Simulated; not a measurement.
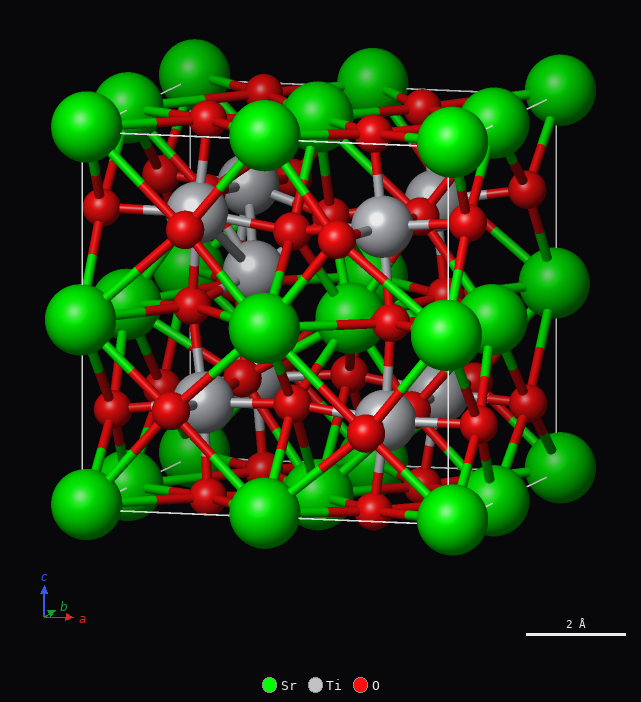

The structure (ball-and-stick view of the cell of the calculation, seen slightly off an axis).

Run report: Sr$_{8}$Ti$_{9}$O$_{24}$, single-point calculation (part 1 of 2)

System: Sr$_{8}$Ti$_{9}$O$_{24}$ (defect cell, 41 atoms in the cell).
Method: DFT, HSE06, PAW, plane waves (unnamed code).

The input:
```yaml
crystal:
  lattice:
    - [7.782821, 0.000000, 0.000000]
    - [0.000000, 7.782821, 0.000000]
    - [0.000000, 0.000000, 7.782821]
  atoms:
    - { symbol: Sr, position: [0.011549, 0.000688, 0.013167] }
    - { symbol: Sr, position: [0.994528, 0.001051, 0.501547] }
    - { symbol: Sr, position: [0.978058, 0.496928, 0.994031] }
    - { symbol: Sr, position: [0.973023, 0.497206, 0.473204] }
    - { symbol: Sr, position: [0.498379, 0.001078, 0.009834] }
    - { symbol: Sr, position: [0.497828, 0.997994, 0.499693] }
    - { symbol: Sr, position: [0.495930, 0.500178, 0.990107] }
    - { symbol: Sr, position: [0.592926, 0.479543, 0.464107] }
    - { symbol: Ti, position: [0.256511, 0.252415, 0.258510] }
    - { symbol: Ti, position: [0.241468, 0.244306, 0.761728] }
    - { symbol: Ti, position: [0.252087, 0.751910, 0.254676] }
    - { symbol: Ti, position: [0.229357, 0.759079, 0.764741] }
    - { symbol: Ti, position: [0.757898, 0.237247, 0.232764] }
    - { symbol: Ti, position: [0.747705, 0.244844, 0.745189] }
    - { symbol: Ti, position: [0.751116, 0.753072, 0.234492] }
    - { symbol: Ti, position: [0.743573, 0.752227, 0.743918] }
    - { symbol: Ti, position: [0.311422, 0.534644, 0.569238] }
    - { symbol: O, position: [0.269137, 0.251874, 0.008907] }
    - { symbol: O, position: [0.217500, 0.279367, 0.509608] }
    - { symbol: O, position: [0.272819, 0.756354, 0.009068] }
    - { symbol: O, position: [0.197851, 0.748101, 0.505201] }
    - { symbol: O, position: [0.722566, 0.248493, 0.989904] }
    - { symbol: O, position: [0.773383, 0.238202, 0.492728] }
    - { symbol: O, position: [0.709330, 0.747692, 0.987616] }
    - { symbol: O, position: [0.770557, 0.753518, 0.491543] }
    - { symbol: O, position: [0.005321, 0.265999, 0.228326] }
    - { symbol: O, position: [0.991283, 0.209356, 0.770205] }
    - { symbol: O, position: [0.002333, 0.733234, 0.219872] }
    - { symbol: O, position: [0.983977, 0.786673, 0.777941] }
    - { symbol: O, position: [0.507024, 0.230605, 0.268227] }
    - { symbol: O, position: [0.484691, 0.301646, 0.714157] }
    - { symbol: O, position: [0.503798, 0.767619, 0.272772] }
    - { symbol: O, position: [0.477738, 0.687992, 0.699424] }
    - { symbol: O, position: [0.240716, 0.004440, 0.269586] }
    - { symbol: O, position: [0.279656, 0.003517, 0.750917] }
    - { symbol: O, position: [0.288772, 0.505159, 0.289296] }
    - { symbol: O, position: [0.191349, 0.499741, 0.776456] }
    - { symbol: O, position: [0.775732, 0.997310, 0.232522] }
    - { symbol: O, position: [0.696786, 0.997040, 0.742896] }
    - { symbol: O, position: [0.752710, 0.499822, 0.223684] }
    - { symbol: O, position: [0.777313, 0.496665, 0.738516] }
  symmetry: { detect: false }
kpoints:
  mp_grid: { grid: [1, 1, 1], shift: [0.25, 0.25, 0.25] }
hamiltonian:
  xc: hse06
scf:
  occupations: { method: fermi_dirac, width: 0.01 }
output:
  forces: true
  eigenvalues: true
  populations: true
  eigenstates: { kpoints: [[0.25, 0.25, 0.25]], e_range: [-6.0, 6.0], localisation: true }
```

Run on 8 threads of Intel Xeon, 14 GiB of memory available, shared host.

Launched with:
```bash
dft run in.yaml --threads 8 --pin off --max-ram 13300MiB --runs-dir r --events-out ev --progress --plain
```

The program's output:
```
Pseudopotentials: kind: paw
Functional definition: HSE06
  parameter a = 0.25
  parameter omega = 0.11/bohr
  exchange = pbe_x - a*pbe_x_sr(omega) + a*exact_x_sr(omega)
  correlation = pbe_c
Crystal: 41 atoms, lattice volume = 471.423 Å³
Basis set: ecut = 420 eV, 9171 PW (Γ), exchange–correlation on 108×108×108 points (8 copies of the dense FFT grid, shifted against one another)
Bands: 207, of which v1, the nominal top of the filled ones, is band 166 counted from 1 (165 counted from 0)
Symmetry: 1 space group operations
k-points: 1
Non-local potential: Sr, projectors of the file, l = 0: 3, l = 1: 2, l = 2: 2
Non-local potential: Ti, projectors of the file, l = 0: 3, l = 1: 2, l = 2: 3, l = 3: 1
Non-local potential: O, projectors of the file, l = 0: 2, l = 1: 2, l = 2: 1
PAW form: soft (Blöchl's): semilocal exchange-correlation on the pseudo side does not see the compensation charge
PAW frozen core: Sr, regenerated for the run's functional, and the local potential with it (the file was generated under x = pbe(κ = 0.804, μ = 0.2195149727645171), c = pbe(β = 0.06672455060314922))
PAW frozen core: Ti, regenerated for the run's functional, and the local potential with it (the file was generated under x = pbe(κ = 0.804, μ = 0.2195149727645171), c = pbe(β = 0.06672455060314922))
PAW frozen core: O, regenerated for the run's functional, and the local potential with it (the file was generated under x = pbe(κ = 0.804, μ = 0.2195149727645171), c = pbe(β = 0.06672455060314922))
PAW one-centre angular grid: Sr, 110 points (default); XC on 64 Gauss nodes
PAW one-centre angular grid: Ti, 590 points (default); XC on 64 Gauss nodes
PAW one-centre angular grid: O, 110 points (default); XC on 96 Gauss nodes
Initial density: superposition of atomic densities (neutral atoms: chi_scale 0, normalization atom), corrected by the library's trained network
Initial wavefunctions: pseudopotential atomic-orbital guess
Functional: x = pbe(κ = 0.804, μ = 0.2195149727645171), c = pbe(β = 0.06672455060314922), warm-up for x = pbe(κ = 0.804, μ = 0.2195149727645171) + 0.25 (exact − pbe) at short range (hse, ω = 0.20786987370883472 Å⁻¹), c = pbe(β = 0.06672455060314922); HSE06 as pw.x's `hse` composes it (authors' and Libxc's form: `xc: wpbeh`)
SCF iter   1: F=—  HF=-64530.539988 eV  |F-HF|=—  |Δ(HF+E_count)|=         —  Δρ=1.67e-2  dr2=3.05e0  ethr=1.77e-3  ⟨swp⟩=18.0  Hψ=972  notcnv=0
preconditioner: auto → none  [insulator: Δε(μ)=0.165 eV  Ē_g=12.124 eV  σ=0.010 eV  W_gap=1.00  n_scr=146 (ndim 8)  ℏωp=26.7 eV  f_vac=0.001  D(μ)=0.10/eV (n_scr^D=0)]
iter 2 solved again at ethr=6.70e-5 eV; its pass at ethr=9.18e-4 eV (dr2=2.22e-1 eV) is discarded
SCF iter   2: F=—  HF=-64530.414644 eV  |F-HF|=—  |Δ(HF+E_count)|=   1.25e-1  Δρ=6.67e-3  dr2=2.16e-1  ethr=6.70e-5  ⟨swp⟩=10.0  Hψ=914  notcnv=0  defer=1
SCF iter   3: F=—  HF=-64530.390142 eV  |F-HF|=—  |Δ(HF+E_count)|=   2.45e-2  Δρ=4.93e-3  dr2=3.11e-1  ethr=6.50e-5  ⟨swp⟩=7.0  Hψ=461  notcnv=0  defer=1
SCF iter   4: F=—  HF=-64530.381041 eV  |F-HF|=—  |Δ(HF+E_count)|=   9.10e-3  Δρ=1.45e-3  dr2=1.12e-2  ethr=6.50e-5  ⟨swp⟩=3.0  Hψ=415  notcnv=0  defer=1
SCF iter   5: F=—  HF=-64530.380555 eV  |F-HF|=—  |Δ(HF+E_count)|=   4.86e-4  Δρ=6.64e-4  dr2=2.69e-3  ethr=3.36e-6  ⟨swp⟩=7.0  Hψ=523  notcnv=0  defer=2
SCF iter   6: F=—  HF=-64530.380400 eV  |F-HF|=—  |Δ(HF+E_count)|=   1.55e-4  Δρ=1.92e-4  dr2=2.21e-4  ethr=8.11e-7  ⟨swp⟩=4.0  Hψ=380  notcnv=0  defer=1
SCF iter   7: F=—  HF=-64530.380394 eV  |F-HF|=—  |Δ(HF+E_count)|=   5.17e-6  Δρ=6.54e-5  dr2=1.35e-5  ethr=6.66e-8  ⟨swp⟩=4.0  Hψ=384  notcnv=0
SCF iter   8: F=—  HF=-64530.380396 eV  |F-HF|=—  |Δ(HF+E_count)|=   1.85e-6  Δρ=1.86e-5  dr2=1.28e-6  ethr=4.07e-9  ⟨swp⟩=4.0  Hψ=506  notcnv=0
SCF iter   9: F=—  HF=-64530.380396 eV  |F-HF|=—  |Δ(HF+E_count)|=   8.61e-9  Δρ=8.79e-6  dr2=5.00e-7  ethr=3.87e-10  ⟨swp⟩=4.0  Hψ=469  notcnv=0
SCF iter  10: F=—  HF=-64530.380396 eV  |F-HF|=—  |Δ(HF+E_count)|=   8.67e-8  Δρ=2.69e-6  dr2=3.45e-8  ethr=1.51e-10  ⟨swp⟩=3.0  Hψ=449  notcnv=0
SCF iter  11: F=—  HF=-64530.380396 eV  |F-HF|=—  |Δ(HF+E_count)|=   1.67e-9  Δρ=1.13e-6  dr2=1.17e-8  ethr=1.04e-11  ⟨swp⟩=4.0  Hψ=462  notcnv=0
SCF iter  12: F=-64530.380396 eV  HF=-64530.380396 eV  |F-HF|=6.18e-10  |Δ(HF+E_count)|=  7.86e-10  Δρ=4.42e-7  dr2=7.40e-10  ethr=3.80e-12 (applied; sched 3.51e-12)  ⟨swp⟩=3.0  Hψ=377  notcnv=0
SCF 1 converged in 12 iterations: F = -64530.380396 eV  dr2 = 7.40e-10
  greatest PAW one-centre occupation: 0.999 electrons in one spin orbital (limit 2), on the Ti atom at site 8 (counted from 0), in its partial waves of l = 0
Initial density: handed on by an earlier stage of this run
Initial wavefunctions: those handed on with the density
Functional: x = pbe(κ = 0.804, μ = 0.2195149727645171) + 0.25 (exact − pbe) at short range (hse, ω = 0.20786987370883472 Å⁻¹), c = pbe(β = 0.06672455060314922); HSE06 as pw.x's `hse` composes it (authors' and Libxc's form: `xc: wpbeh`)
Exchange kernel: α = 0.2500, screened, ω = 0.2079 Å⁻¹, Wigner–Seitz truncation, v(0) = 760.8953 eV·Å³, q-mesh 1×1×1, nearest image of the exchange supercell L = 7.78 Å, pair-density grid 40×40×40, without the augmentation charges, whose exchange is taken in its separable form (sized by the pseudopotential files, 54×54×54 at the most)
Frozen-core exchange: fock
iter 1 solved again at ethr=1.14e-3 eV; its pass at ethr=1.00e-1 eV (dr2=3.80e0 eV) is discarded
SCF iter   1: F=—  HF=-64544.262929 eV  |F-HF|=—  |Δ(HF+E_count)|=         —  Δρ=2.67e-2  dr2=4.92e0  ethr=1.14e-3  ⟨swp⟩=6.0  Hψ=951  notcnv=0
preconditioner: auto → none  [insulator: Δε(μ)=0.458 eV  Ē_g=15.033 eV  σ=0.010 eV  W_gap=1.00  n_scr=146 (ndim 8)  ℏωp=26.7 eV  f_vac=0.001  D(μ)=0.00/eV (n_scr^D=0)]
SCF iter   2: F=—  HF=-64544.867617 eV  |F-HF|=—  |Δ(HF+E_count)|=   6.05e-1  Δρ=3.89e-2  dr2=1.34e1  ethr=1.14e-3  ⟨swp⟩=5.0  Hψ=675  notcnv=0  recentre
SCF iter   3: F=—  HF=-64543.470577 eV  |F-HF|=—  |Δ(HF+E_count)|=    1.40e0  Δρ=2.20e-2  dr2=6.29e0  ethr=1.14e-3  ⟨swp⟩=5.0  Hψ=587  notcnv=0
SCF iter   4: F=—  HF=-64543.097777 eV  |F-HF|=—  |Δ(HF+E_count)|=   3.73e-1  Δρ=9.15e-3  dr2=1.10e0  ethr=1.14e-3  ⟨swp⟩=5.0  Hψ=455  notcnv=0
hybrid outer 1: dexx = +1.994e-1 eV, tail = 9.18e-2 eV
preconditioner: auto → none  [insulator: Δε(μ)=0.454 eV  Ē_g=14.488 eV  σ=0.010 eV  W_gap=1.00  n_scr=146 (ndim 8)  ℏωp=26.7 eV  f_vac=0.001  D(μ)=0.00/eV (n_scr^D=0)]
hybrid outer 2: dexx = +1.909e-2 eV, tail = 5.88e-3 eV, Δε = 1.31e-1 eV (about 1.70e-2 eV left of the loop's levels), ΔF = 1.69e-1 eV/Å (tail 1.35e-1)
preconditioner: auto → none  [insulator: Δε(μ)=0.456 eV  Ē_g=14.440 eV  σ=0.010 eV  W_gap=1.00  n_scr=146 (ndim 8)  ℏωp=26.7 eV  f_vac=0.001  D(μ)=0.00/eV (n_scr^D=0)]
Mixer restart at iter 9: flushing history
SCF iter  26: F=—  HF=-64543.263910 eV  |F-HF|=—  |Δ(HF+E_count)|=   1.19e-9  Δρ=5.29e-7  dr2=2.84e-9  ethr=4.26e-12 (applied; sched 1.35e-12)  ⟨swp⟩=3.0  Hψ=379  notcnv=0  defer=3
SCF iter  27: F=—  HF=-64543.263910 eV  |F-HF|=—  |Δ(HF+E_count)|=  7.28e-12  Δρ=2.70e-7  dr2=5.29e-10  ethr=4.23e-12 (applied; sched 1.00e-12)  ⟨swp⟩=4.0  Hψ=376  notcnv=0
SCF iter  28: F=-64543.263910 eV  HF=-64543.263910 eV  |F-HF|=3.06e-10  |Δ(HF+E_count)|=  3.64e-10  Δρ=1.97e-7  dr2=3.94e-10  ethr=4.19e-12 (applied; sched 1.00e-12)  ⟨swp⟩=2.0  Hψ=373  notcnv=0
SCF 4 converged in 28 iterations: F = -64543.263910 eV  dr2 = 3.94e-10
  Residual-converged pass: ⟨swp⟩=4.0  Hψ=483  notcnv=0  max |occ|·‖R‖ = 2.2e-7 eV (tolerance 2.7e-7 eV)  dr2=3.86e-10  dr2_onsite=2.19e-11  max |Δocc| = 1.6e-18
hybrid outer 3: dexx = +1.373e-3 eV, tail = 9.59e-5 eV, Δε = 2.62e-2 eV (about 1.10e-3 eV left of the loop's levels), ΔF = 3.18e-2 eV/Å (tail 1.43e-2)
```

The HSE06 single point behind this (41 atoms in its input) took 76 s of wall time on 8 threads of Intel Xeon 6975P-C. The machine was shared, and the unnamed code was a development build.
